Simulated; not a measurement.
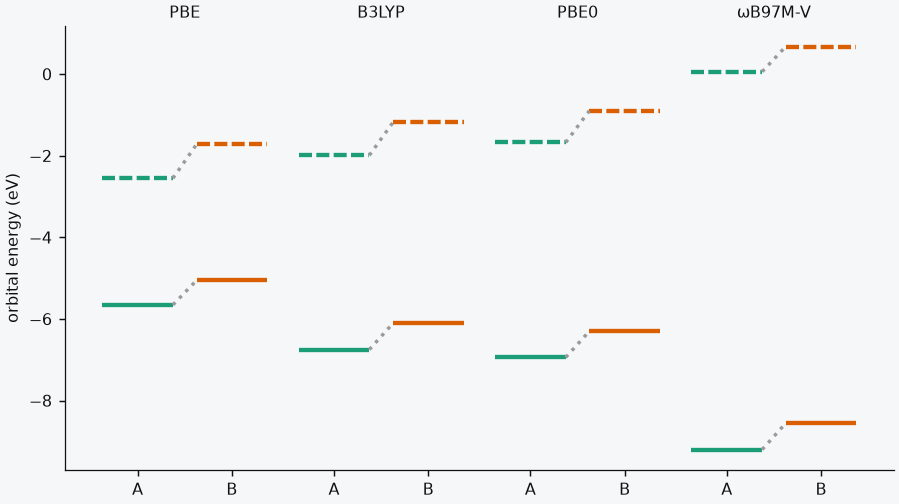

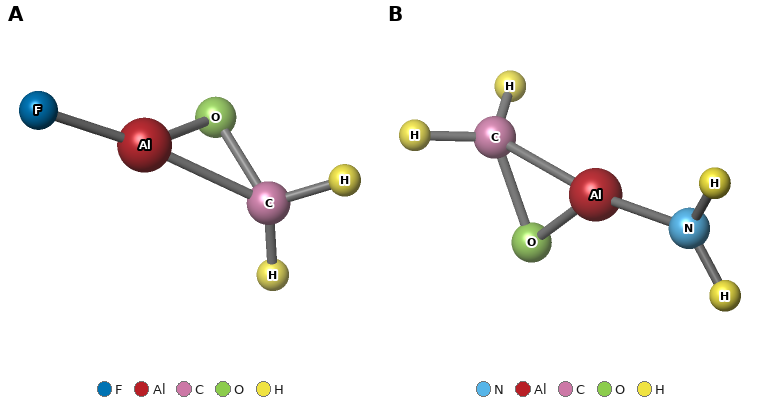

One change: A, CH₂AlFO (SMILES [F][Al]1[CH2][O]1), becomes B, CH₄AlNO (SMILES [NH2][Al]1[CH2][O]1). F on Al is replaced by NH₂. HOMO (solid) and LUMO (dashed) computed in def2-TZVPP at PBE0-D4/def2-TZVP geometries, both minima by their frequencies, gas phase. Empty levels above zero depend strongly on the basis.

Q: What does the change do to HOMO and LUMO?

A: PBE: the HOMO rises by 0.60 eV, the LUMO rises by 0.83 eV, and the separation goes from 3.10 to 3.33 eV. B3LYP: the HOMO rises by 0.64 eV, the LUMO rises by 0.80 eV, and the separation goes from 4.76 to 4.92 eV. PBE0: the HOMO rises by 0.64 eV, the LUMO rises by 0.78 eV, and the separation goes from 5.27 to 5.40 eV. ωB97M-V: the HOMO rises by 0.64 eV, the LUMO rises by 0.62 eV, and the separation goes from 9.26 to 9.23 eV.

Q: Do the functionals agree on the effect?

A: They agree on the direction for both levels; the HOMO shift lies between 0.60 and 0.64 eV and the LUMO shift between 0.62 and 0.83 eV, while the separations themselves differ by up to 6.2 eV between functionals.
